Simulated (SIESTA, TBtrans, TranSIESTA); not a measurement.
# 3 cation layers of cubic HfO2(001), half an oxygen layer at either face, between Ni(100) leads: electron transport, part 2 of 4

Aim: the magnetoresistance of 3 cation layers of cubic HfO2(001), half an oxygen layer at either face, between Ni(100) leads. The current runs along the third cell vector; the first and last atoms are layers of the leads.

SIESTA 5.4.2, TranSIESTA 5.4.2 and TBtrans 5.4.2; LDA, numerical atomic orbitals (SZP), PseudoDojo norm-conserving files converted to PSML; Green functions with half-infinite leads (the session's first sound run).

So far. Step 2 (One principal layer of the lead): SIESTA lists orbital radii in bohr. The longest on the lead's atoms, 6.13 bohr, is 3.24 Å, so two such orbitals overlap up to 6.49 Å; the nearest atoms of layers two apart are 8.97 Å apart. The projectors of the pseudopotentials let the Hamiltonian reach a little farther than the overlap.

## Step 3: Self-consistent junction, 0 V, case parallel

This step: LDA, numerical atomic orbitals (SZP), PseudoDojo norm-conserving files converted to PSML; open system by non-equilibrium Green functions (TranSIESTA 5.4.2).

The scattering region is made self-consistent with the leads attached; the density comes from a contour in the complex plane, and the charge is free to flow in or out.

File DEV.fdf:

```
SystemLabel DEV
NumberOfAtoms 35
NumberOfSpecies 3
%block ChemicalSpeciesLabel
  1 28 Ni
  2 8 O
  3 72 Hf
%endblock ChemicalSpeciesLabel
LatticeConstant 1.0 Ang
%block LatticeVectors
  3.520000 0.000000 0.000000
  0.000000 3.520000 0.000000
  0.000000 0.000000 32.707771
%endblock LatticeVectors
AtomicCoordinatesFormat Ang
%block AtomicCoordinatesAndAtomicSpecies
  0.000000 0.000000 0.880000 1
  1.760000 1.760000 0.880000 1
  1.760000 0.000000 2.640000 1
  0.000000 1.760000 2.640000 1
  0.000000 0.000000 4.400000 1
  1.760000 1.760000 4.400000 1
  1.760000 0.000000 6.160000 1
  0.000000 1.760000 6.160000 1
  0.000000 0.000000 7.920000 1
  1.760000 1.760000 7.920000 1
  1.760000 0.000000 9.680000 1
  0.000000 1.760000 9.680000 1
  1.760000 0.000000 11.630000 2
  0.000000 0.000000 12.911295 3
  1.760000 0.000000 14.192590 2
  0.000000 1.760000 14.192590 2
  1.760000 1.760000 15.473886 3
  1.760000 0.000000 16.755181 2
  0.000000 1.760000 16.755181 2
  0.000000 0.000000 18.036476 3
  0.000000 1.760000 19.317771 2
  1.760000 0.000000 21.267771 1
  0.000000 1.760000 21.267771 1
  0.000000 0.000000 23.027771 1
  1.760000 1.760000 23.027771 1
  1.760000 0.000000 24.787771 1
  0.000000 1.760000 24.787771 1
  0.000000 0.000000 26.547771 1
  1.760000 1.760000 26.547771 1
  1.760000 0.000000 28.307771 1
  0.000000 1.760000 28.307771 1
  0.000000 0.000000 30.067771 1
  1.760000 1.760000 30.067771 1
  1.760000 0.000000 31.827771 1
  0.000000 1.760000 31.827771 1
%endblock AtomicCoordinatesAndAtomicSpecies
%block DM.InitSpin
  1 0.70
  2 0.70
  3 0.70
  4 0.70
  5 0.70
  6 0.70
  7 0.70
  8 0.70
  9 0.70
  10 0.70
  11 0.70
  12 0.70
  22 0.70
  23 0.70
  24 0.70
  25 0.70
  26 0.70
  27 0.70
  28 0.70
  29 0.70
  30 0.70
  31 0.70
  32 0.70
  33 0.70
  34 0.70
  35 0.70
%endblock DM.InitSpin
XC.Functional LDA
XC.Authors PW92
PAO.BasisSize SZP
PAO.EnergyShift 0.01 Ry
PAO.SplitNorm 0.15
Mesh.Cutoff 300 Ry
ElectronicTemperature 300 K
Spin polarized
MaxSCFIterations 200
SCF.MustConverge true
SCF.DM.Tolerance 0.002
SCF.H.Tolerance 0.03 eV
TS.SCF.DM.Tolerance 0.0001
TS.SCF.H.Tolerance 2.205e-04 Ry
SCF.Mixer.Method Pulay
SCF.Mixer.Weight 0.05
SCF.Mixer.History 10
WriteMullikenPop 1
%block kgrid.MonkhorstPack
  8 0 0 0.0
  0 8 0 0.0
  0 0 2 0.0
%endblock kgrid.MonkhorstPack
%block TS.Elecs
  Left
  Right
%endblock TS.Elecs
%block TS.Elec.Left
  HS ELEC.TSHS
  DM-init bulk
  chemical-potential Left
  semi-inf-direction -A3
  electrode-position 1
  bulk true
  Eta 0.0001 eV
  Out-of-core false
  tbt.Out-of-core false
%endblock TS.Elec.Left
%block TS.Elec.Right
  HS ELEC.TSHS
  DM-init bulk
  chemical-potential Right
  semi-inf-direction +A3
  electrode-position end -1
  bulk true
  Eta 0.0001 eV
  Out-of-core false
  tbt.Out-of-core false
%endblock TS.Elec.Right
%block TS.ChemPots
  Left
  Right
%endblock TS.ChemPots
%block TS.ChemPot.Left
  mu V/2
  contour.eq
    begin
      C-Left
      T-Left
    end
%endblock TS.ChemPot.Left
%block TS.Contour.C-Left
  part circle
  from -130.0 eV + V/2 to -10 kT + V/2
  points 40
  method g-legendre
%endblock TS.Contour.C-Left
%block TS.Contour.T-Left
  part tail
  from prev to inf
  points 10
  method g-fermi
%endblock TS.Contour.T-Left
%block TS.ChemPot.Right
  mu -V/2
  contour.eq
    begin
      C-Right
      T-Right
    end
%endblock TS.ChemPot.Right
%block TS.Contour.C-Right
  part circle
  from -130.0 eV - V/2 to -10 kT - V/2
  points 40
  method g-legendre
%endblock TS.Contour.C-Right
%block TS.Contour.T-Right
  part tail
  from prev to inf
  points 10
  method g-fermi
%endblock TS.Contour.T-Right
TS.Elecs.Neglect.Principal true
TS.Contours.Eq.Pole 2.5 eV
%block TS.Contours.nEq
  neq
%endblock TS.Contours.nEq
%block TS.Contour.nEq.neq
  part line
  from -|V|/2 - 5 kT to |V|/2 + 5 kT
  delta 0.02 eV
  method mid-rule
%endblock TS.Contour.nEq.neq
Diag.ParallelOverK true
SaveElectrostaticPotential true
DM.UseSaveDM true
SolutionMethod transiesta
TS.Voltage 0 eV
TS.SCF.dQ.Converge false
TS.Contours.nEq.Eta 0.005 eV
```

Launch:

```sh
$ OMP_NUM_THREADS=1 mpirun -n 4 siesta DEV.fdf > parallel.scf0.out
```

Log:

```text
[the stored log is cut in its middle, and the cycles with open boundaries fall in the cut; a charge line ahead of the cut is that of the start]
[set-up: chosen lines alone; mixer, timer, moment and ruler lines and repeats of a warning are left out throughout]
                           *  WELCOME TO SIESTA  *
reinit: Reading from file DEV.fdf
reinit: System Label: DEV
Semicore shell(s) with  8 electrons included in the valence for Ni
Semicore shell(s) with  8 electrons included in the valence for Hf
# WARNING: This information might be incomplete!
siesta: System type = bulk
initatomlists: Number of atoms, orbitals, and projectors:     35   431   642
redata: Spin configuration                          = collinear
redata: Mesh Cutoff                                 =   300.0000 Ry
redata: Max. number of SCF Iter                     =      200
Total number of electrons:   540.000000
siesta: k-grid: Number of k-points = 77
Electrode: Left has very few k-points in the semi-infinite direction, at least 20 is recommended.
ts: Voltage                                         =    0.0000 Volts
ts: Electronic temperature                          =  300.000000 K
ts: Solution method                                 =    BTD
ts:           >> Electrodes <<
ts: >> Left
ts:   Semi-infinite direction for electrode         = negative wrt. E3
ts:   Chemical shift                                =    0.000000 eV
ts:   Electronic temperature                        =  300.000000 K
ts:   Bulk H, S in electrode region                 =    T
ts: >> Right
ts:   Semi-infinite direction for electrode         = positive wrt. E3
ts:   Chemical shift                                =    0.000000 eV
ts:   Electronic temperature                        =  300.000000 K
ts:   Bulk H, S in electrode region                 =    T
ts:            >> Residual contour <<
ts:    Number of poles                              =   16
ts:          >> Equilibrium contour <<
 Left principal cell is perfect!
 Right principal cell is perfect!
Attempting to read DM, EDM from TSDE file... Failed...
Attempting to read DM from file... Failed...
transiesta: Initialization run using siesta
InitMesh: MESH = 40 x 40 x 360 = 576000
InitMesh: Mesh cutoff (required, used) =   300.000   334.815 Ry
[...]
iscf     Eharris(eV)        E_KS(eV)     FreeEng(eV)     dDmax    Ef(eV) dHmax(eV)
   scf:    1  -125463.745118  -125726.771621  -125726.864506  0.941906 -1.357368127.332137
   scf:    2   -86386.901735  -113344.782266  -113344.832814  0.650376  1.202632**********
   scf:    3  -125350.786457  -125800.663512  -125800.761991  0.660295 -1.759050 49.819531
   scf:    4  -125606.685871  -125788.885447  -125788.980134  0.177123 -1.589185 43.888738
   scf:    5  -125670.873163  -125784.913813  -125785.017811  0.113105 -1.700475105.357095
   scf:    6  -125774.893809  -125785.926075  -125786.030433  0.023197 -1.720559102.019030
   scf:    7  -125863.481478  -125845.752165  -125845.859469  0.057911 -1.910490 55.117210
   scf:    8  -125576.904289  -125787.675816  -125787.787079  0.119181 -3.130254115.290025
   scf:    9  -125707.065530  -125758.115528  -125758.226807  0.098808 -3.383724135.391196
   scf:   10  -125861.353578  -125817.015345  -125817.123575  0.052046 -3.452458 91.616333
   scf:   11  -125877.784792  -125880.012786  -125880.122283  0.056942 -3.408609  7.075284
   scf:   12  -125880.649750  -125880.784210  -125880.893759  0.024226 -3.532667  6.112823
   scf:   13  -125880.835527  -125881.041503  -125881.150622  0.016189 -3.568692  6.969110
   scf:   14  -125881.271241  -125881.336658  -125881.445676  0.007304 -3.677600  2.136293
   scf:   15  -125881.383354  -125881.385272  -125881.494351  0.004359 -3.679375  0.779345
   scf:   16  -125881.426808  -125881.414322  -125881.523391  0.003211 -3.676295  0.619216
   scf:   17  -125881.421354  -125881.430075  -125881.538980  0.003989 -3.677534  1.373182
   scf:   18  -125881.436144  -125881.443235  -125881.552227  0.001432 -3.698268  0.793767
   scf:   19  -125881.468100  -125881.459878  -125881.568843  0.001753 -3.689040  0.443825
   scf:   20  -125881.463720  -125881.466205  -125881.575027  0.003376 -3.690897  1.291941
   scf:   21  -125881.476490  -125881.471689  -125881.580513  0.000467 -3.687718  1.019029
   scf:   22  -125881.481588  -125881.477768  -125881.586546  0.000905 -3.672937  0.681251
   scf:   23  -125881.479716  -125881.479480  -125881.588252  0.000931 -3.670857  0.541304
   scf:   24  -125881.483976  -125881.482069  -125881.590814  0.000422 -3.667818  0.391536
   scf:   25  -125881.482500  -125881.483546  -125881.592277  0.001502 -3.659184  0.360859
   scf:   26  -125881.488130  -125881.486489  -125881.595166  0.001071 -3.658321  0.298198
   scf:   27  -125881.488888  -125881.488096  -125881.596713  0.000906 -3.662278  0.094563
   scf:   28  -125881.486154  -125881.487610  -125881.596227  0.000474 -3.665364  0.217565
   scf:   29  -125881.488206  -125881.488276  -125881.596889  0.000382 -3.663287  0.054151
   scf:   30  -125881.488131  -125881.488289  -125881.596889  0.000392 -3.663213  0.125218
   scf:   31  -125881.488324  -125881.488362  -125881.596960  0.000126 -3.661477  0.032279
   scf:   32  -125881.488456  -125881.488416  -125881.597014  0.000117 -3.661681  0.028843
SCF Convergence by DM+H criterion
max |DM_out - DM_in|         :     0.0001173858
max |H_out - H_in|      (eV) :     0.0288425950
SCF cycle converged after 32 iterations
[...]
*  WELCOME TO TRANSIESTA  *
[...]
transiesta: Initializing bulk DM in electrodes.
[...]
transiesta: Charge distribution, target =    540.00000
Total charge                  [Q]  :    278.52029    261.34881    539.86910
Device                        [D]  :    129.08154    122.42326
Left                          [E1] :    74.36654     69.11649
[...]
[... cut ...]
[...]
transiesta: Charge distribution, target =    540.00000
Total charge                  [Q]  :    278.56986    261.42969    539.99955
Device                        [D]  :    129.07136    122.44269
Left                          [E1] :    74.36654     69.11649
Left                 / device [C1] :     0.25002      0.24849
Right                         [E2] :    74.36654     69.11649
Right                / device [C2] :     0.25589      0.24807
Other                         [O]  :      0.25951      0.25746
Excess charge                [dQ]  : -4.51363E-04
[...]
siesta: Final energy (eV):
siesta:  Band Struct. =  -19129.491574
siesta:       Kinetic =   59372.866199
siesta:       Hartree =  186722.430007
siesta:         Edftu =       0.000000
siesta:       Eso     =       0.000000
siesta:    Ext. field =       0.000000
siesta:         Exch. =  -15574.169760
siesta:         Corr. =   -1274.871280
siesta:     Bulk bias =       0.000000
siesta:   Exch.-corr. =  -16849.041040
siesta:  Ion-electron = -434780.203140
siesta:       Ion-ion =   79651.803974
siesta:       Ekinion =       0.000000
siesta: D3 dispersion =       0.000000
siesta:         Total = -125882.144000
ts:         E-dN  =       0.000000
ts:     Band Stru =   -8359.880420
ts:       Kinetic =   24703.728934
ts:      Ion-elec = -422939.919326
ts:         Total = -148710.997451
siesta:         Fermi =      -3.661681
[...]
WARNING: BASIS_ENTHALPY and BASIS_HARRIS_ENTHALPY files are deprecated. They will be removed in future releases.
[...]
Job completed
Job completed
```

Wall time 19 min (4 MPI ranks of Arm Neoverse V2, shared host); peak memory 1.2 GiB.

Numbers from this step:

| Item | Value |
| --- | --- |
| orbitals | 431 |
| excess charge of the open region | -4.51e-4 e |

Mulliken moment by element, in μB:

| element | atoms | mean | spread (r.m.s.) | least | largest |
| --- | --- | --- | --- | --- | --- |
| Ni | 26 | 0.666 | 0.030 | 0.634 | 0.762 |
| O | 6 | 0.004 | 0.009 | -0.004 | 0.017 |
| Hf | 3 | -0.065 | 0.042 | -0.095 | -0.005 |

The atoms farthest from the mean of their element:

| atom | x, y, z (Å) | Mulliken moment (μB) |
| --- | --- | --- |
| Ni22 | 1.76, 0.00, 21.27 | 0.762 |
| Ni12 | 0.00, 1.76, 9.68 | 0.762 |
| Hf17 | 1.76, 1.76, 15.47 | -0.005 |
| Ni23 | 0.00, 1.76, 21.27 | 0.634 |
| Ni11 | 1.76, 0.00, 9.68 | 0.634 |
| Hf20 | 0.00, 0.00, 18.04 | -0.095 |
| Hf14 | 0.00, 0.00, 12.91 | -0.095 |
| Ni10 | 1.76, 1.76, 7.92 | 0.685 |

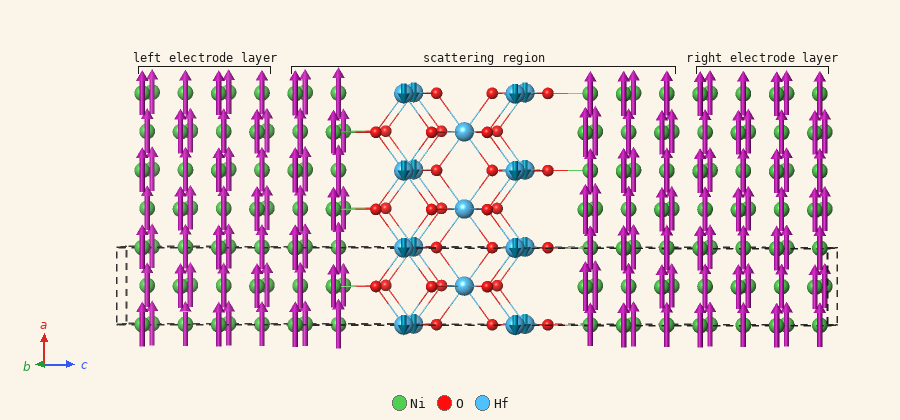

Mulliken moment as arrows, the longest 0.762 μB. Up and down stand for the sign. Arrows give size and sign along the axis of quantisation, drawn up and down the page. Each arrow also spans its atom, so small moments look longer than they are. The two directions have two colours. 3×1×1 cells are drawn. Some periodic images of atoms are drawn too.

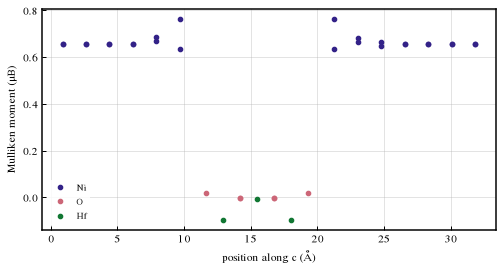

Mulliken moment along the cell.

The open region is not held to a fixed charge; it ends 4.5e-4 electron under neutrality, which is small. The largest force on an atom between the electrode layers and over 3 Å from them is 1.6 eV/Å, so this geometry lies well off its minimum at this level.

[end of part 2 of 4]

[Logs are printed without paths, hosts, clocks, repeated set-up lines and the standing remarks that a program may print on its own settings, such as how far it seeks lower states.]

[Hosts, paths, dates, database ids (printed as entryN), source tags and the programs' standing remarks are cut or masked in the printed files.]

[The hand estimate by Mott's formula is printed only where it lies within 25 % of the full integral.]
